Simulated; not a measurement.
# Neighbours in SiC, shell by shell

SiC (space group Pmma, No. 51), a = 2.552 Å, b = 3.347 Å and c = 4.890 Å. The picture shows the structure after relaxing cell and atoms with LDA.

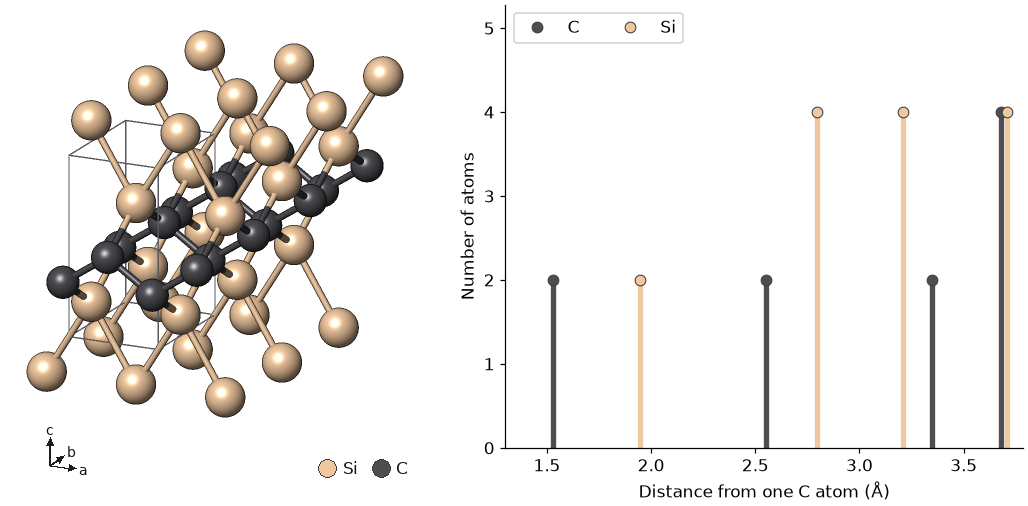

Counting outward from one C, the atoms come in shells: 2 C at 1.53 Å, 2 Si at 1.95 Å, 2 C at 2.55 Å and 4 Si at 2.80 Å. These are the distances at which a pair distribution function of the crystal peaks. The nearest atoms are C themselves.

| distance (Å) | element | atoms |
| --- | --- | --- |
| 1.530 | C | 2 |
| 1.947 | Si | 2 |
| 2.552 | C | 2 |
| 2.795 | Si | 4 |
| 3.209 | Si | 4 |
| 3.347 | C | 2 |
| 3.680 | C | 4 |
| 3.706 | Si | 4 |

This arrangement was built for the calculation; it isn't taken from a measured crystal.

Measured cost: 2.8 s on 8 threads of Arm Neoverse N1, shared host (cell relaxation, LDA, SiC, 4 atoms, k-mesh 8×8×7, cutoff 420 eV).
